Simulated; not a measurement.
## Sc₂GaN: band-structure calculation

Sc₂GaN (4 atoms in the cell), computed with DFT PBE, scalar-relativistic, plane waves, PAW, no spin polarisation.

The structure was made by a generator, so it may or may not be a known phase. Figures and captions count atoms from 1; the log counts them from 0 in places.

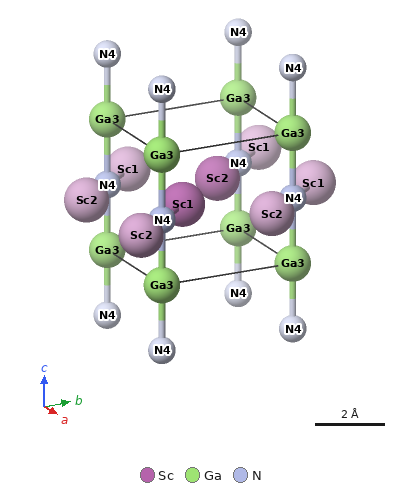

**Figure 1.** The structure (ball-and-stick view of the cell of the calculation, seen slightly off an axis; neighbours outside the cell are drawn fainter; atoms are numbered from 1 in the order of the input). An atom can appear more than once, as a periodic image.

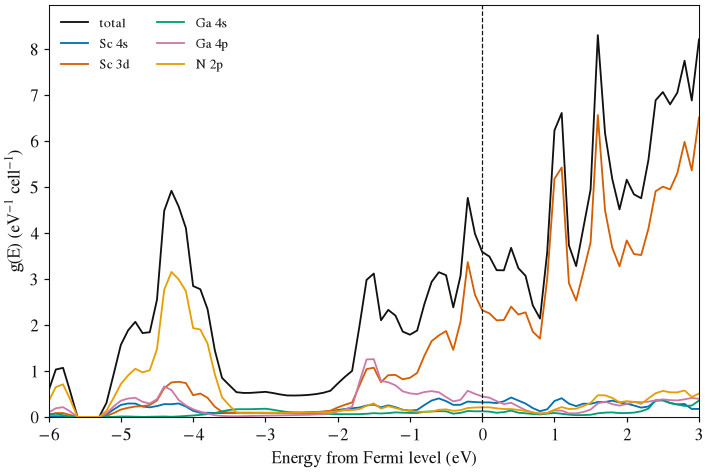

**Figure 2.** Density of states (projected on Löwdin-orthogonalised atomic shells), with energies from the Fermi level. There are states at the Fermi level: a metal at this level of theory.

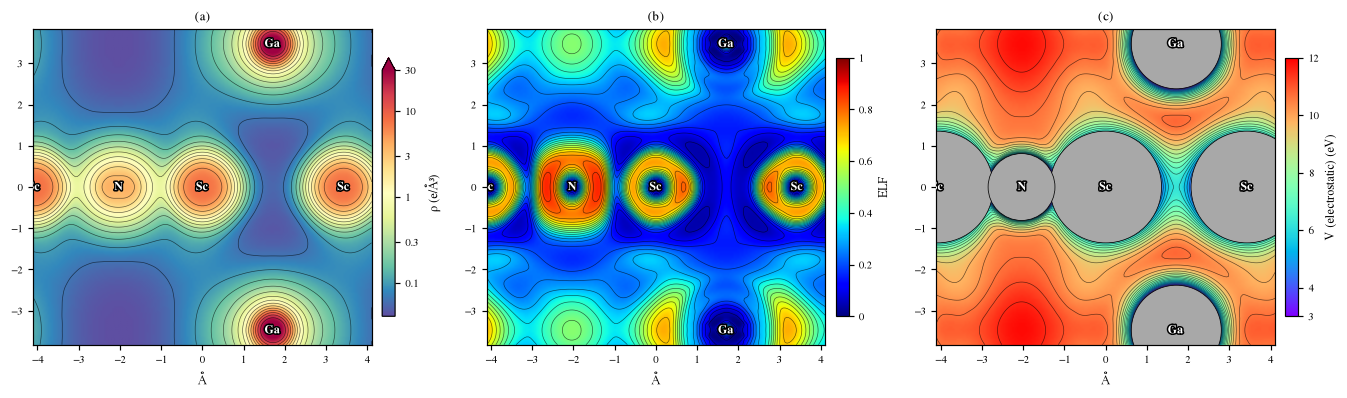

**Figure 3.** (a) valence electron density; (b) electron localisation function; (c) electrostatic potential energy of an electron on the (101) plane of the conventional cell. Grey discs, where drawn, cover atomic cores. Sc–N (2.04 Å): the density is about 0.68 e/Å³ at the midpoint; the ELF is about 0.25 at the midpoint; a polar contact without a shared pair, in a metal. Away from the nuclei the density in this plane falls to 0.04 e/Å³ at its lowest. The strong features right at Sc and Ga lie inside the PAW spheres (semicore, d or f shells) and say nothing about bonding. Outside the cores the potential energy rises away from the atoms and is highest about 2.6 Å from the nearest atoms; outside the discs it spans about 8 eV, and its zero is arbitrary. The fields are those of the smooth PAW valence density.

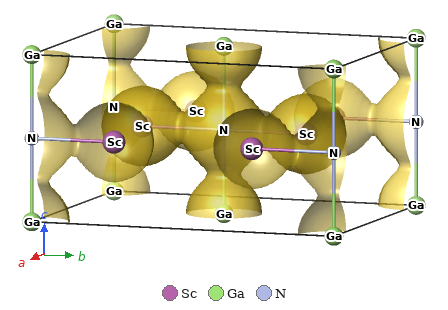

**Figure 4.** Isosurface of the valence pseudo-density at 0.5 e/Å³ (yellow), seen slightly off an axis. Sticks mark near contacts. The outline is the cell set on symmetry axes. At this value the density is joined into chains; it holds about 75 % of the electrons treated as valence (semicore included). On the grid the lowest density along these lines, outside the cores, is 0.66 e/Å³ (Ga–N, 1.97 Å) and 0.68 e/Å³ (Sc–N, 2.04 Å).

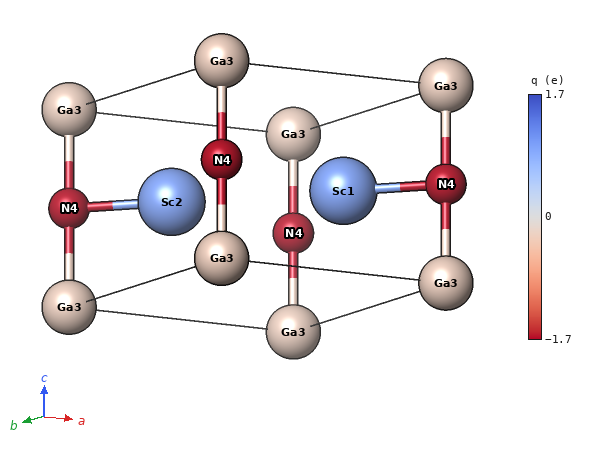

**Figure 5.** Bader charges, as the colour of each atom (ball-and-stick view of the cell of the calculation, seen at an oblique angle; atoms are numbered from 1 in the order of the input). By element: Sc +0.95, Ga −0.25 and N −1.64 e.

These pictures come from the run below.

## Input
```yaml
crystal:
  lattice:
    - [2.8566622936, -3.7527985595, 0.0]
    - [2.8566622936, 3.7527985595, 0.0]
    - [0.0, 0.0, 3.9482162653]
  atoms:
    - { symbol: Sc, position: [0.7281458676, 0.2718541324, 0.5] }
    - { symbol: Sc, position: [0.2718541324, 0.7281458676, 0.5] }
    - { symbol: Ga, position: [0.0, 0.0, 0.0] }
    - { symbol: "N", position: [0.0, 0.0, 0.5] }
basis:
  ecutwfc: 420
kpoints:
  mp_grid: { grid: [10, 10, 12] }
  band_path:
    path:
      - [[0.0, 0.0, 0.0], [-0.5, 0.5, 0.0], [-0.39485961, 0.60514039, 0.0]]
      - [[0.39485961, 0.39485961, 0.0], [0.0, 0.0, 0.0], [0.0, 0.0, 0.5], [0.39485961, 0.39485961, 0.5]]
      - [[-0.39485961, 0.60514039, 0.5], [-0.5, 0.5, 0.5], [-0.5, 0.5, 0.0]]
      - [[0.0, 0.0, 0.0], [0.0, 0.5, 0.0], [0.0, 0.5, 0.5], [0.0, 0.0, 0.5], [-0.5, 0.5, 0.5]]
    npoints: 14
hamiltonian:
  xc: pbe
scf:
  occupations: { method: gaussian, width: 0.1 }
  n_extra_bands: 10
output:
  forces: true
  stress: true
  eigenvalues: true
  populations: true
  dos: { projected: true, de: 0.02, nscf_kmesh: { grid: [12, 12, 15] } }
  bader: true
  write_density: true
  write_potential: true
  elf: true
  volumetric_format: npy
```

Command:
```bash
dft run input.yaml --threads 1 --pin off --max-ram 2560MiB --backend cpu --events-out ev --progress --plain --runs-dir out
```

## Log
```
scf.n_extra_bands = 10 over 20 filled bands (N_el = 40.0): the run solves 30 bands
Engine: dft, x86_64-unknown-linux-gnu
Pseudopotentials: kind: paw
Pseudopotential: Sc, paw, valence charge 11, recommended cutoff 420 eV (normal), Sc.paw
Pseudopotential: Ga, paw, valence charge 13, recommended cutoff 420 eV (normal), Ga.paw
Pseudopotential: N, paw, valence charge 5, recommended cutoff 420 eV (normal), N.paw
Functional definition: PBE
  parameter kappa = 0.804
  parameter beta = 0.06672455060314922
  exchange = pbe_x(kappa = kappa, mu = beta*pi^2/3)
  correlation = pbe_c(beta = beta)
Crystal: 4 atoms, lattice volume = 84.654 Å³
Basis set: ecut = 420 eV, 1673 PW (Γ), exchange–correlation on 64×64×54 points (8 copies of the dense FFT grid, shifted against one another)
Bands: 30, of which v1, the nominal top of the filled ones, is band 20 counted from 1 (19 counted from 0)
Symmetry: 8 space group operations
Space group: Cmmm (ITA 65), of the structure as read, at distance tolerance 4.4e-5 Å
k-points: 217 of 1200
Non-local potential: Sc, projectors of the file, l = 0: 3, l = 1: 2, l = 2: 3, l = 3: 1
Non-local potential: Ga, projectors of the file, l = 0: 2, l = 1: 2, l = 2: 3, l = 3: 1
Non-local potential: N, projectors of the file, l = 0: 2, l = 1: 2, l = 2: 1
PAW form: soft (Blöchl's): semilocal exchange-correlation on the pseudo side does not see the compensation charge
PAW one-centre angular grid: Sc, 590 points (default); XC on 64 Gauss nodes
PAW one-centre angular grid: Ga, 590 points (default); XC on 64 Gauss nodes
PAW one-centre angular grid: N, 110 points (default); XC on 64 Gauss nodes
Initial density: superposition of atomic densities (neutral atoms: chi_scale 0, normalization atom), corrected by the library's trained network
Initial wavefunctions: pseudopotential atomic-orbital guess
Functional: x = pbe(κ = 0.804, μ = 0.2195149727645171), c = pbe(β = 0.06672455060314922)
SCF iter   1: F=—  HF=-8438.077320 eV  |F-HF|=—  |Δ(HF+E_count)|=         —  Δρ=6.01e-3  dr2=2.50e-2  ethr=1.77e-3  ⟨swp⟩=4.9  Hψ=24450  notcnv=0
preconditioner: auto → Kerker (q_TF=auto, 2.408 Å⁻¹)  [metal: Δε(μ)=0.005 eV  Ē_g=11.296 eV  σ=0.100 eV  W_gap=0.03  n_scr=22 (ndim 8)  ℏωp=19.8 eV  f_vac=0.000  D(μ)=3.53/eV (n_scr^D=30)]
SCF iter   2: F=—  HF=-8438.076583 eV  |F-HF|=—  |Δ(HF+E_count)|=   7.37e-4  Δρ=3.54e-3  dr2=9.92e-3  ethr=6.26e-5  ⟨swp⟩=1.0  Hψ=8246  notcnv=0
SCF iter   3: F=—  HF=-8438.076645 eV  |F-HF|=—  |Δ(HF+E_count)|=   6.18e-5  Δρ=6.94e-4  dr2=5.86e-4  ethr=2.48e-5  ⟨swp⟩=2.0  Hψ=6975  notcnv=0
SCF iter   4: F=—  HF=-8438.076754 eV  |F-HF|=—  |Δ(HF+E_count)|=   1.10e-4  Δρ=3.58e-4  dr2=1.00e-4  ethr=1.47e-6  ⟨swp⟩=2.0  Hψ=8611  notcnv=0
SCF iter   5: F=—  HF=-8438.076684 eV  |F-HF|=—  |Δ(HF+E_count)|=   7.02e-5  Δρ=1.64e-4  dr2=2.61e-5  ethr=2.51e-7  ⟨swp⟩=2.0  Hψ=8536  notcnv=0
SCF iter   6: F=—  HF=-8438.076769 eV  |F-HF|=—  |Δ(HF+E_count)|=   8.55e-5  Δρ=4.36e-5  dr2=3.13e-6  ethr=6.52e-8  ⟨swp⟩=2.1  Hψ=8578  notcnv=0
SCF iter   7: F=—  HF=-8438.076769 eV  |F-HF|=—  |Δ(HF+E_count)|=   1.01e-8  Δρ=1.25e-5  dr2=2.80e-7  ethr=7.83e-9  ⟨swp⟩=2.0  Hψ=6973  notcnv=0
SCF iter   8: F=-8438.076769 eV  HF=-8438.076769 eV  |F-HF|=3.44e-10  |Δ(HF+E_count)|=   4.48e-8  Δρ=4.56e-6  dr2=2.30e-8  ethr=2.50e-10  ⟨swp⟩=10.1  Hψ=33686  notcnv=0
SCF 1 converged in 8 iterations: F = -8438.076769 eV  dr2 = 2.30e-8
  greatest PAW one-centre occupation: 0.998 electrons in one spin orbital (limit 2), on the Sc atom at site 1 (counted from 0), in its partial waves of l = 0
NSCF: frozen V_eff on 158 k-points
NSCF: frozen V_eff on 344 k-points
SCF converged after 8 iterations
Free energy (F): -8438.076769 eV
Harris-Foulkes:  -8438.076769 eV  (|F-HF|=3.44e-10)
Internal energy: -8438.059233 eV  (E = F + TS)
E sigma→0 (E₀):  -8438.068001 eV
Entropy (-TS):   -0.017537 eV (-4.384 meV/atom)
Fermi energy:    8.182117 eV
--- Per-component energies (eV) ---
  E_band       = -429.234093
  E_kinetic    = 768.262460
  E_local      = -4454.714165  (includes V_loc(G=0)·N_el)
  E_nonlocal   = 640.090192
  E_hartree    = 1836.574016
  E_xc         = -336.843847
  E_vxc        = -391.398736  (∫ρ·V_xc dr)
  E_paw        = -4028.263132  (= ΣΔE_a)
  E_vpaw       = -664.625284  (= ΣTr[D̂ρ^β])
  E_aug_tail   = -0.000003  (compensation charges beyond the density's cutoff)
  E_ewald      = -2863.164754
  E_smearing   = -0.017537  (= −TS)
  E_closure    = 0.000000  (closes the sum)
  Σ components = -8438.076769   (vs F -8438.076769, Δ=0.00e0)
--- Forces (eV/Å), atoms counted from 1 ---
  atom   1  Sc     0.00000000     0.00009649     0.00000000
  atom   2  Sc     0.00000000    -0.00009649     0.00000000
  atom   3  Ga     0.00000000     0.00000000     0.00000000
  atom   4  N      0.00000000     0.00000000     0.00000000
  max |Σ_I F_I| component: 7.89e-31 eV/Å
--- Stress (GPa, compression-positive) ---
       -0.004174       0.000000       0.000000
        0.000000       0.001401       0.000000
        0.000000       0.000000      -0.004341
  P = ⅓ Tr σ = -0.0024 GPa (-0.024 kbar)
--- Band table (eV; the first three rows and the last of 217) ---
  k-point 0: bands = ["-41.5083", "-41.4150", "-20.4826", "-20.2781", "-20.2315", "-20.0921", "-20.0094", "-19.8512", "-8.2895", "-6.7167", "-6.6969", "-6.6965", "-6.6905", "-5.4298", "2.5104", "3.4158", "3.5504", "3.8425", "7.3404", "8.3951", "8.4908", "9.0878", "10.0601", "10.1820", "10.5146", "10.5930", "10.6218", "11.4903", "11.7702", "12.3117"]
  k-point 1: bands = ["-41.5081", "-41.4149", "-20.4824", "-20.2777", "-20.2314", "-20.0944", "-20.0112", "-19.8511", "-8.2446", "-6.7192", "-6.6983", "-6.6969", "-6.6906", "-5.4746", "2.0602", "3.4551", "3.8727", "4.0297", "7.3889", "8.4164", "8.5269", "8.9262", "9.9966", "10.3419", "10.5079", "10.5182", "10.7783", "11.4722", "11.8290", "12.1111"]
  k-point 2: bands = ["-41.5078", "-41.4146", "-20.4817", "-20.2766", "-20.2311", "-20.1008", "-20.0159", "-19.8508", "-8.1118", "-6.7262", "-6.7032", "-6.6967", "-6.6907", "-5.6093", "1.3944", "3.5668", "3.9577", "4.7807", "7.5069", "8.4338", "8.6164", "8.6402", "9.9138", "10.3696", "10.5245", "10.6233", "11.1314", "11.4140", "11.6266", "12.0243"]
  k-point 216: bands = ["-41.4999", "-41.4199", "-20.4908", "-20.3537", "-20.1634", "-20.1143", "-20.0459", "-19.8433", "-6.9840", "-6.7526", "-6.7264", "-6.6902", "-6.6840", "-6.6701", "0.1847", "4.1944", "4.7712", "6.4729", "6.7294", "7.4108", "8.5583", "8.9072", "9.0757", "10.4995", "10.9131", "10.9535", "11.0655", "11.1990", "11.3570", "12.0867"]
--- Löwdin populations: 4 sites ---
  site symbol       q [e]
     0     Sc     10.3981
     1     Sc     10.3981
     2     Ga     13.3758
     3      N      5.6493
  spilling = 0.004469 (of n_electrons = 40.000000)
--- Bader charges: 4 sites ---
  site symbol  charge [e]  shift [e]
     0     Sc      0.9471     0.0007
     1     Sc      0.9472     0.0007
     2     Ga     -0.2545     0.0041
     3      N     -1.6398     0.0055
  estimated error of the sums over rays = 6.5e-4 e
```

## File bader_charges.tsv
```
# site	symbol	x_ang	y_ang	z_ang	partial_charge_e	electrons	volume_ang3	relative_density_drop	shared_charge_e	partial_wave_shift_e
# quadrature_error_electrons = 6.5e-4
0	Sc	2.8567	-1.7124	1.9741	0.94715	20.05285	20.25	-	0.94715	0.00071
1	Sc	2.8567	1.7124	1.9741	0.94716	20.05284	20.25	-	0.94716	0.00071
2	Ga	0.0000	0.0000	0.0000	-0.25452	31.25452	28.45	-	-0.25452	0.00407
3	N	0.0000	0.0000	1.9741	-1.63978	8.63978	15.71	-	-1.63978	0.00550
```

## File populations.tsv
```
# site	symbol	l	j	q
# orbitals = lowdin
# n_electrons = 40.000000
# spilling = 0.004469
0	Sc	0_3S	-	1.954584
0	Sc	0_4S	-	0.591066
0	Sc	1_3P	-	5.975480
0	Sc	2_3D	-	1.876973
1	Sc	0_3S	-	1.954584
1	Sc	0_4S	-	0.591066
1	Sc	1_3P	-	5.975480
1	Sc	2_3D	-	1.876973
2	Ga	0_4S	-	1.189423
2	Ga	1_4P	-	2.207160
2	Ga	2_3D	-	9.979173
3	N	0_2S	-	1.546666
3	N	1_2P	-	4.102622
```

## Summary

- outcome: converged
- space group (tolerance 0.01 Å): Cmmm (65)
- electrons treated: 40
- free energy: −8438.0768 eV
- Fermi energy: 8.182 eV
- gap on the k-point mesh: none (metallic)
- pressure: 0.00 GPa
- largest force (length of the vector): under 0.001 eV/Å
- hardware: 1 thread of Intel Xeon @ 2.50GHz (Skylake/Cascade Lake), 189 GiB of memory available, shared host
- wall time: 3.8 min
- peak memory: 0.83 GiB
